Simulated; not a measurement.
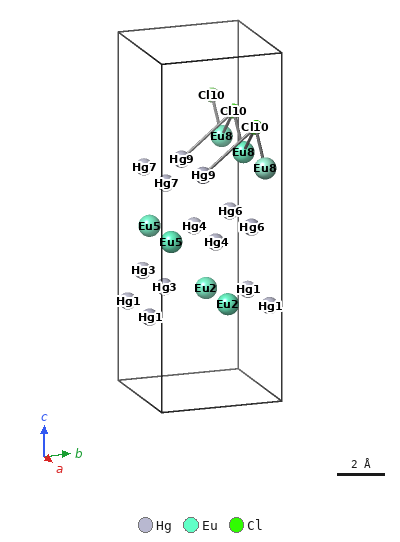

Fig. 1: The structure (ball-and-stick view of the 2 × 1 repeat of the cell, with the vacuum cut short, seen slightly off an axis; neighbours outside the cell are drawn fainter; atoms are numbered from 1 in the order of the input). An atom can appear more than once, as a periodic image.

**Eu3Hg6Cl: single-point calculation (part 1 of 2)**

Eu3Hg6Cl (slab, 10 atoms in the cell), computed with DFT, RPBE, plane waves, PAW, Ueff = 6 eV on Eu f, spin-polarised.

Figures and captions count atoms from 1; the log counts them from 0 in places.

Input
```yaml
crystal:
  lattice:
    - [5.0743029325, 0.0, 0.0]
    - [-2.5371514662, 5.7305613506, 0.0]
    - [0.0, 0.0, 25.5811557025]
  atoms:
    - { symbol: Hg, position: [0.4950239126, 0.9900478251, 0.3322758401] }
    - { symbol: Eu, position: [0.7940286951, 0.5880573901, 0.3506519664], spin: 7.63 }
    - { symbol: Hg, position: [0.0930334776, 0.1860669551, 0.3690280928] }
    - { symbol: Hg, position: [0.2890526076, 0.5781052152, 0.4425325983] }
    - { symbol: Eu, position: [0.5794021694, 0.1556809974, 0.4588326633], spin: -7.53 }
    - { symbol: Hg, position: [0.8836334525, 0.7679982874, 0.4804576866] }
    - { symbol: Hg, position: [0.1040322918, 0.1956286135, 0.545058928] }
    - { symbol: Eu, position: [0.4008798092, 0.7896083412, 0.5940063748], spin: 7.58 }
    - { symbol: Hg, position: [0.705953989, 0.3983618963, 0.5706758711] }
    - { symbol: Cl, position: [-0.0951053228, 0.7975601796, 0.6499101057], spin: 1.0 }
basis:
  ecutwfc: 420
kpoints:
  mp_grid: { grid: [6, 5, 1] }
hamiltonian:
  xc: rpbe
  hubbard: { sites: [{ species: Eu, l: f, u_eff: 6.0 }], double_counting: fll }
scf:
  occupations: { method: gaussian, width: 0.1 }
  lower_state_search: "off"
output:
  forces: true
  eigenvalues: true
magnetization:
  spin_polarized: true
efield:
  axis: 3
  dipole_correction: true
  ramp_width: 0.04
```

Launched with:
```bash
dft run input.yaml --threads 8 --pin off --max-ram 14336MiB --backend cpu --events-out ev --progress --plain --runs-dir out
```

The program's output
```
Hg: projections on atomic orbitals take those of the free atom [Kr 4d10 4f14] 5s2 5p6 5d10 6s2, of charge +0.00 (hamiltonian.pseudopotentials.projection_atoms); the dataset's partial waves leave at most 1.0e-4 of an orbital's norm unspanned inside its sphere
Eu: projections on atomic orbitals take those of the free atom [Kr 4d10] 4f7 5s2 5p6 5d0 6s2, of charge +0.00 (hamiltonian.pseudopotentials.projection_atoms); the dataset's partial waves leave at most 1.0e-3 of an orbital's norm unspanned inside its sphere
Cl: projections on atomic orbitals take those of the free atom [Ne] 3s2 3p5, of charge +0.00 (hamiltonian.pseudopotentials.projection_atoms); the dataset's partial waves leave at most 2.1e-7 of an orbital's norm unspanned inside its sphere
Engine: dft, aarch64-unknown-linux-gnu
Pseudopotentials: kind: paw
Pseudopotential: Hg, paw, valence charge 20, recommended cutoff 420 eV (normal), Hg.paw
Pseudopotential: Eu, paw, valence charge 17, recommended cutoff 420 eV (normal), Eu.paw
Pseudopotential: Cl, paw, valence charge 7, recommended cutoff 420 eV (normal), Cl.paw
Functional definition: RPBE
  parameter kappa = 0.804
  parameter beta = 0.06672455060314922
  exchange = rpbe_x(kappa = kappa, mu = beta*pi^2/3)
  correlation = pbe_c(beta = beta)
Crystal: 10 atoms, lattice volume = 743.864 Å³
Basis set: ecut = 420 eV, 14591 PW (Γ), exchange–correlation on 72×90×360 points (8 copies of the dense FFT grid, shifted against one another)
Bands: 122, of which v1, the nominal top of the filled ones, is band 89 counted from 1 (88 counted from 0)
Symmetry: 1 space group operations
k-points: 16 of 30 (time reversal used)
Non-local potential: Hg, projectors of the file, l = 0: 3, l = 1: 2, l = 2: 2, l = 3: 1
Non-local potential: Eu, projectors of the file, l = 0: 3, l = 1: 2, l = 2: 2, l = 3: 3
Non-local potential: Cl, projectors of the file, l = 0: 2, l = 1: 2, l = 2: 2
PAW form: soft (Blöchl's): semilocal exchange-correlation on the pseudo side does not see the compensation charge
PAW frozen core: Hg, regenerated for the run's functional, and the local potential with it (the file was generated under x = pbe(κ = 0.804, μ = 0.2195149727645171), c = pbe(β = 0.06672455060314922))
PAW frozen core: Eu, regenerated for the run's functional, and the local potential with it (the file was generated under x = pbe(κ = 0.804, μ = 0.2195149727645171), c = pbe(β = 0.06672455060314922))
PAW frozen core: Cl, regenerated for the run's functional, and the local potential with it (the file was generated under x = pbe(κ = 0.804, μ = 0.2195149727645171), c = pbe(β = 0.06672455060314922))
PAW one-centre angular grid: Hg, 590 points (default); XC on 64 Gauss nodes
PAW one-centre angular grid: Eu, 590 points (default); XC on 64 Gauss nodes
PAW one-centre angular grid: Cl, 110 points (default); XC on 64 Gauss nodes
Initial density: superposition of atomic densities (neutral atoms: chi_scale 0, normalization atom)
Starting moments: Σ|m| = 23.74 μB on 4 of 10 sites
Initial wavefunctions: pseudopotential atomic-orbital guess
Functional: x = rpbe, c = pbe(β = 0.06672455060314922)
SCF iter   1: F=—  HF=-110385.094708 eV  |F-HF|=—  |Δ(HF+E_count)|=         —  Δρ=1.16e-1 (↑1.16e-1 ↓1.05e-1)  dr2=1.93e1  dr2_m=8.02e1  M=7.725 μB ∫|m|=23.511 μB  β_m=0.30  ethr=3.10e-3  p=0.000 e·Å  D=2.94e-6 V/Å  ΔV_dip=-0.00 eV  dr2_dipole=1.96e-1  V_vac-E_F(+/−)=4.64/4.64 eV  ⟨swp⟩=9.0  Hψ=18003  notcnv=0  defer=21
efield: sawtooth ramp at fractional position 0.9711 (placed from the atoms, in the widest stretch of the axis that holds none; the zero of the levels goes with the place), width 0.0400; the density the first Hamiltonian is built on has a dipole p = 0.000 e·Å; the dipole correction subtracts the counter field D = 2.94e-6 V/Å, which shifts the + side's vacuum level by -0.00 eV against the − side's; the planar-averaged density in the ramp window peaks in size at 2.9e-6 e/Å³
preconditioner: auto → none  [metal: Δε(μ)=0.021 eV  Ē_g=10.899 eV  σ=0.100 eV  W_gap=0.12  n_scr=118 (ndim 8)  ℏωp=15.2 eV  f_vac=0.590  D(μ)=7.78/eV (n_scr^D=28)  sad-step TF]
SCF iter   2: F=—  HF=-110386.255320 eV  |F-HF|=—  |Δ(HF+E_count)|=    1.16e0  Δρ=7.85e-2 (↑7.85e-2 ↓7.23e-2)  dr2=7.41e0  dr2_m=3.79e1  M=7.724 μB ∫|m|=22.867 μB  β_m=0.30  ethr=3.10e-3  p=0.000 e·Å  D=2.93e-6 V/Å  ΔV_dip=-0.00 eV  dr2_dipole=2.77e-1  V_vac-E_F(+/−)=4.53/4.53 eV  ⟨swp⟩=3.0  Hψ=7108  notcnv=0  defer=757  κ⁻¹=1.0e0(r=1)
SCF iter   3: F=—  HF=-110389.050139 eV  |F-HF|=—  |Δ(HF+E_count)|=    2.79e0  Δρ=4.95e-2 (↑4.95e-2 ↓4.95e-2)  dr2=4.60e1  dr2_m=1.64e1  M=7.756 μB ∫|m|=22.372 μB  β_m=0.30  ethr=3.10e-3  p=-0.546 e·Å  D=-1.33e-1 V/Å  ΔV_dip=3.40 eV  dr2_dipole=1.87e1  V_vac-E_F(+/−)=5.65/2.26 eV  ⟨swp⟩=3.7  Hψ=7128  notcnv=0  defer=774  κ⁻¹=3.8e-2(r=2)
SCF iter   4: F=—  HF=-110387.577655 eV  |F-HF|=—  |Δ(HF+E_count)|=    1.47e0  Δρ=3.54e-2 (↑3.54e-2 ↓3.53e-2)  dr2=6.01e-1  dr2_m=8.47e0  M=7.695 μB ∫|m|=22.260 μB  β_m=0.30  ethr=3.10e-3  p=-0.078 e·Å  D=-1.89e-2 V/Å  ΔV_dip=0.48 eV  dr2_dipole=1.43e-1  V_vac-E_F(+/−)=4.12/3.63 eV  ⟨swp⟩=3.0  Hψ=4939  notcnv=0  defer=800  κ⁻¹=1.4e-3(r=3)
SCF iter   5: F=—  HF=-110387.945012 eV  |F-HF|=—  |Δ(HF+E_count)|=   3.67e-1  Δρ=2.55e-2 (↑2.55e-2 ↓2.53e-2)  dr2=3.18e-1  dr2_m=4.38e0  M=7.628 μB ∫|m|=22.158 μB  β_m=0.30  ethr=3.38e-4  p=-0.139 e·Å  D=-3.39e-2 V/Å  ΔV_dip=0.87 eV  dr2_dipole=1.87e-2  V_vac-E_F(+/−)=4.38/3.51 eV  ⟨swp⟩=2.4  Hψ=5258  notcnv=0  defer=804  κ⁻¹=5.8e-4(r=4)
SCF iter   6: F=—  HF=-110388.150832 eV  |F-HF|=—  |Δ(HF+E_count)|=   2.06e-1  Δρ=1.83e-2 (↑1.83e-2 ↓1.80e-2)  dr2=4.92e-2  dr2_m=2.23e0  M=7.688 μB ∫|m|=22.102 μB  β_m=0.30  ethr=1.79e-4  p=-0.135 e·Å  D=-3.29e-2 V/Å  ΔV_dip=0.84 eV  dr2_dipole=2.74e-3  V_vac-E_F(+/−)=4.06/3.22 eV  ⟨swp⟩=2.5  Hψ=3966  notcnv=0  defer=804  κ⁻¹=3.1e-4(r=5)
SCF iter   7: F=—  HF=-110388.299515 eV  |F-HF|=—  |Δ(HF+E_count)|=   1.49e-1  Δρ=1.28e-2 (↑1.28e-2 ↓1.28e-2)  dr2=7.05e-3  dr2_m=1.11e0  M=7.665 μB ∫|m|=22.042 μB  β_m=1.20  ethr=2.76e-5  p=-0.154 e·Å  D=-3.75e-2 V/Å  ΔV_dip=0.96 eV  dr2_dipole=7.61e-5  V_vac-E_F(+/−)=4.05/3.09 eV  ⟨swp⟩=2.2  Hψ=6096  notcnv=0  defer=794
Mixer restart at iter 7: flushing history
spin-set hold released at iteration 7 (site moments contracting): the magnetisation degrees of freedom join the quasi-Newton model from the next iteration; the mixer history was flushed
SCF iter   8: F=—  HF=-110387.888197 eV  |F-HF|=—  |Δ(HF+E_count)|=   4.11e-1  Δρ=1.69e-3 (↑1.60e-3 ↓1.69e-3)  dr2=2.39e-2  dr2_m=1.73e-2  M=7.691 μB ∫|m|=21.961 μB  β_m=1.20  ethr=3.96e-6  p=-0.162 e·Å  D=-3.94e-2 V/Å  ΔV_dip=1.01 eV  dr2_dipole=8.57e-3  V_vac-E_F(+/−)=4.06/3.05 eV  ⟨swp⟩=3.1  Hψ=8184  notcnv=0  defer=789  κ⁻¹=1.0e0(r=1)
SCF iter   9: F=—  HF=-110388.276941 eV  |F-HF|=—  |Δ(HF+E_count)|=   3.89e-1  Δρ=1.03e-3 (↑1.03e-3 ↓9.42e-4)  dr2=1.17e0  dr2_m=5.46e-4  M=7.639 μB ∫|m|=21.904 μB  β_m=1.20  ethr=3.96e-6  p=-0.092 e·Å  D=-2.24e-2 V/Å  ΔV_dip=0.57 eV  dr2_dipole=4.87e-1  V_vac-E_F(+/−)=3.82/3.25 eV  ⟨swp⟩=3.4  Hψ=5728  notcnv=0  defer=789  κ⁻¹=5.3e-1(r=2)
SCF iter  10: F=—  HF=-110388.246723 eV  |F-HF|=—  |Δ(HF+E_count)|=   3.02e-2  Δρ=3.80e-4 (↑3.80e-4 ↓3.31e-4)  dr2=1.88e-3  dr2_m=3.02e-4  M=7.707 μB ∫|m|=21.946 μB  β_m=1.20  ethr=3.96e-6  p=-0.155 e·Å  D=-3.76e-2 V/Å  ΔV_dip=0.96 eV  dr2_dipole=1.26e-4  V_vac-E_F(+/−)=4.03/3.07 eV  ⟨swp⟩=2.2  Hψ=6655  notcnv=0  defer=789  κ⁻¹=3.2e-4(r=3)
SCF iter  11: F=—  HF=-110388.364912 eV  |F-HF|=—  |Δ(HF+E_count)|=   1.18e-1  Δρ=2.65e-4 (↑2.65e-4 ↓2.38e-4)  dr2=8.49e-4  dr2_m=1.41e-4  M=7.725 μB ∫|m|=21.951 μB  β_m=1.20  ethr=1.06e-6  p=-0.154 e·Å  D=-3.74e-2 V/Å  ΔV_dip=0.96 eV  dr2_dipole=7.81e-6  V_vac-E_F(+/−)=4.02/3.06 eV  ⟨swp⟩=2.0  Hψ=5209  notcnv=0  defer=789  κ⁻¹=7.0e-5(r=4)
SCF iter  12: F=—  HF=-110388.457095 eV  |F-HF|=—  |Δ(HF+E_count)|=   9.22e-2  Δρ=1.13e-4 (↑1.13e-4 ↓9.27e-5)  dr2=3.66e-4  dr2_m=6.04e-6  M=7.749 μB ∫|m|=21.965 μB  β_m=1.20  ethr=4.77e-7  p=-0.153 e·Å  D=-3.73e-2 V/Å  ΔV_dip=0.95 eV  dr2_dipole=3.76e-6  V_vac-E_F(+/−)=4.02/3.06 eV  ⟨swp⟩=3.0  Hψ=6690  notcnv=0  defer=789  κ⁻¹=5.6e-5(r=5)
SCF iter  13: F=—  HF=-110388.464145 eV  |F-HF|=—  |Δ(HF+E_count)|=   7.05e-3  Δρ=6.96e-5 (↑6.96e-5 ↓6.96e-5)  dr2=1.20e-4  dr2_m=9.51e-7  M=7.756 μB ∫|m|=21.970 μB  β_m=1.20  ethr=2.06e-7  p=-0.153 e·Å  D=-3.72e-2 V/Å  ΔV_dip=0.95 eV  dr2_dipole=7.08e-7  V_vac-E_F(+/−)=4.01/3.05 eV  ⟨swp⟩=2.0  Hψ=5219  notcnv=0  defer=789  κ⁻¹=8.3e-6(r=6)
SCF iter  14: F=—  HF=-110388.465437 eV  |F-HF|=—  |Δ(HF+E_count)|=   1.29e-3  Δρ=2.48e-5 (↑2.48e-5 ↓2.32e-5)  dr2=9.24e-6  dr2_m=6.38e-7  M=7.755 μB ∫|m|=21.972 μB  β_m=1.20  ethr=6.74e-8  p=-0.153 e·Å  D=-3.73e-2 V/Å  ΔV_dip=0.95 eV  dr2_dipole=1.71e-7  V_vac-E_F(+/−)=4.01/3.06 eV  ⟨swp⟩=2.0  Hψ=5218  notcnv=0  defer=789  κ⁻¹=2.8e-6(r=7)
SCF iter  15: F=—  HF=-110388.465452 eV  |F-HF|=—  |Δ(HF+E_count)|=   1.51e-5  Δρ=1.22e-5 (↑1.22e-5 ↓1.09e-5)  dr2=1.70e-6  dr2_m=8.75e-8  M=7.754 μB ∫|m|=21.970 μB  β_m=1.20  ethr=5.19e-9  p=-0.153 e·Å  D=-3.73e-2 V/Å  ΔV_dip=0.95 eV  dr2_dipole=5.19e-9  V_vac-E_F(+/−)=4.01/3.05 eV  ⟨swp⟩=2.0  Hψ=5516  notcnv=0  defer=789  κ⁻¹=3.3e-7(r=8)
SCF iter  16: F=—  HF=-110388.465446 eV  |F-HF|=—  |Δ(HF+E_count)|=   5.98e-6  Δρ=5.25e-6 (↑5.25e-6 ↓5.13e-6)  dr2=2.41e-7  dr2_m=1.76e-8  M=7.753 μB ∫|m|=21.969 μB  β_m=1.20  ethr=9.55e-10  p=-0.153 e·Å  D=-3.73e-2 V/Å  ΔV_dip=0.95 eV  dr2_dipole=4.75e-11  V_vac-E_F(+/−)=4.01/3.05 eV  ⟨swp⟩=2.0  Hψ=5323  notcnv=0  defer=789  κ⁻¹=5.6e-8(r=8)
SCF iter  17: F=—  HF=-110388.465460 eV  |F-HF|=—  |Δ(HF+E_count)|=   1.41e-5  Δρ=1.87e-6 (↑1.85e-6 ↓1.87e-6)  dr2=3.48e-8  dr2_m=1.58e-9  M=7.753 μB ∫|m|=21.968 μB  β_m=1.20  ethr=5.62e-11  p=-0.153 e·Å  D=-3.73e-2 V/Å  ΔV_dip=0.95 eV  dr2_dipole=9.96e-11  V_vac-E_F(+/−)=4.01/3.05 eV  ⟨swp⟩=23.9  Hψ=31867  notcnv=0  κ⁻¹=4.4e-8(r=8)
SCF iter  18: F=—  HF=-110388.465460 eV  |F-HF|=—  |Δ(HF+E_count)|=   1.90e-7  Δρ=1.02e-6 (↑1.02e-6 ↓9.54e-7)  dr2=7.06e-9  dr2_m=4.85e-10  M=7.753 μB ∫|m|=21.969 μB  β_m=1.20  ethr=1.95e-11  p=-0.153 e·Å  D=-3.73e-2 V/Å  ΔV_dip=0.95 eV  dr2_dipole=1.52e-10  V_vac-E_F(+/−)=4.01/3.05 eV  ⟨swp⟩=5.7  Hψ=13929  notcnv=0  κ⁻¹=8.8e-6(r=8)
SCF iter  19: F=—  HF=-110388.465460 eV  |F-HF|=—  |Δ(HF+E_count)|=   1.11e-7  Δρ=5.21e-7 (↑5.17e-7 ↓5.21e-7)  dr2=6.53e-9  dr2_m=3.30e-10  M=7.753 μB ∫|m|=21.969 μB  β_m=1.20  ethr=3.97e-12  p=-0.153 e·Å  D=-3.73e-2 V/Å  ΔV_dip=0.95 eV  dr2_dipole=2.10e-9  V_vac-E_F(+/−)=4.01/3.05 eV  ⟨swp⟩=5.0  Hψ=12023  notcnv=0  κ⁻¹=5.8e-6(r=8)
SCF iter  20: F=-110388.465460 eV  HF=-110388.465460 eV  |F-HF|=9.75e-10  |Δ(HF+E_count)|=   6.92e-8  Δρ=3.33e-7 (↑3.33e-7 ↓3.03e-7)  dr2=7.54e-9  dr2_m=1.39e-10  M=7.753 μB ∫|m|=21.969 μB  ethr=3.67e-12  p=-0.153 e·Å  D=-3.73e-2 V/Å  ΔV_dip=0.95 eV  dr2_dipole=2.69e-9  V_vac-E_F(+/−)=4.01/3.05 eV  ⟨swp⟩=4.3  Hψ=10526  notcnv=0
SCF 1 converged in 20 iterations: F = -110388.465460 eV  dr2 = 7.54e-9
  greatest PAW one-centre occupation: 1.001 electrons in one spin orbital (limit 2), on the Eu atom at site 4 (counted from 0), in its partial waves of l = 0
```

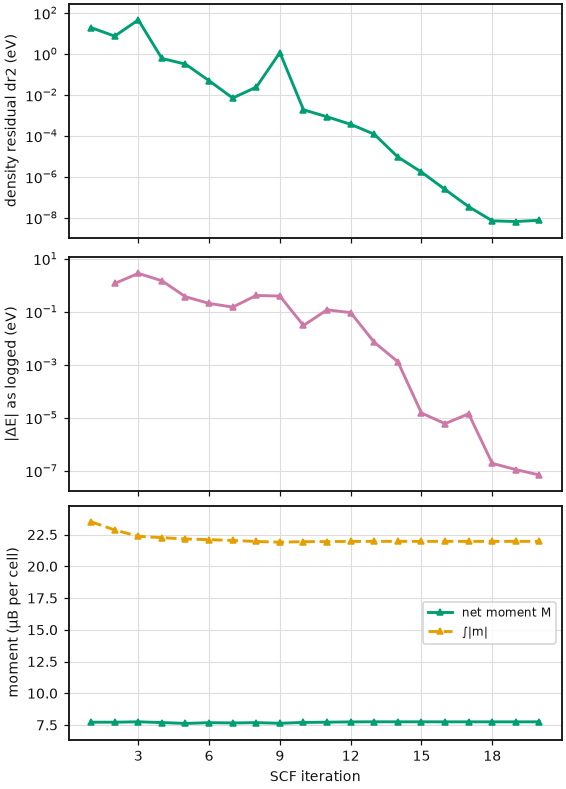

Fig. 2: Convergence of the self-consistent field: density residual dr2, size of the energy change and magnetic moment against the SCF iteration. The residual falls unevenly and jumps up by a factor of two or more 3 times on the way down. The net moment goes from 7.7 to 7.8 μB per cell.

The run behind this (10 atoms in its input) took 2.8 min of wall time on 8 threads of Arm Neoverse N1, with a peak memory of 4.9 GiB. The host was shared, and the program was a development build.
